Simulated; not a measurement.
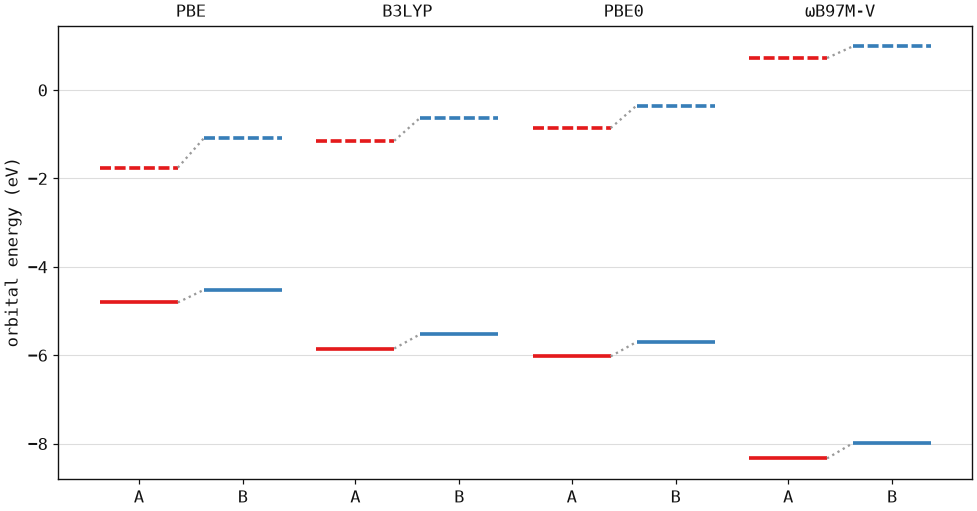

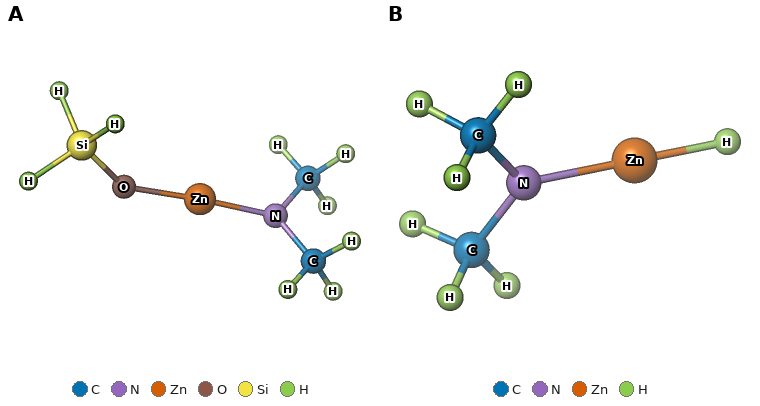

One change: A, C₂H₉NOSiZn (SMILES C[N](C)[Zn][O][SiH3]), becomes B, C₂H₇NZn (SMILES C[N](C)[ZnH]). SiH₃O (bound through O) on Zn is replaced by H. HOMO (solid) and LUMO (dashed) computed in def2-TZVPP at PBE0-D4/def2-TZVP geometries, both minima by their frequencies, gas phase. Empty levels above zero depend strongly on the basis.

**What does the change do to HOMO and LUMO?**

PBE: the HOMO rises by 0.28 eV, the LUMO rises by 0.66 eV, and the separation goes from 3.05 to 3.43 eV. B3LYP: the HOMO rises by 0.32 eV, the LUMO rises by 0.52 eV, and the separation goes from 4.70 to 4.90 eV. PBE0: the HOMO rises by 0.33 eV, the LUMO rises by 0.51 eV, and the separation goes from 5.16 to 5.35 eV. ωB97M-V: the HOMO rises by 0.35 eV, the LUMO rises by 0.27 eV, and the separation goes from 9.06 to 8.98 eV.

**Do the functionals agree on the effect?**

They agree on the direction for both levels; the HOMO shift lies between 0.28 and 0.35 eV and the LUMO shift between 0.27 and 0.66 eV, while the separations themselves differ by up to 6.0 eV between functionals.

Known limits of this run: one conformer of each flexible molecule.
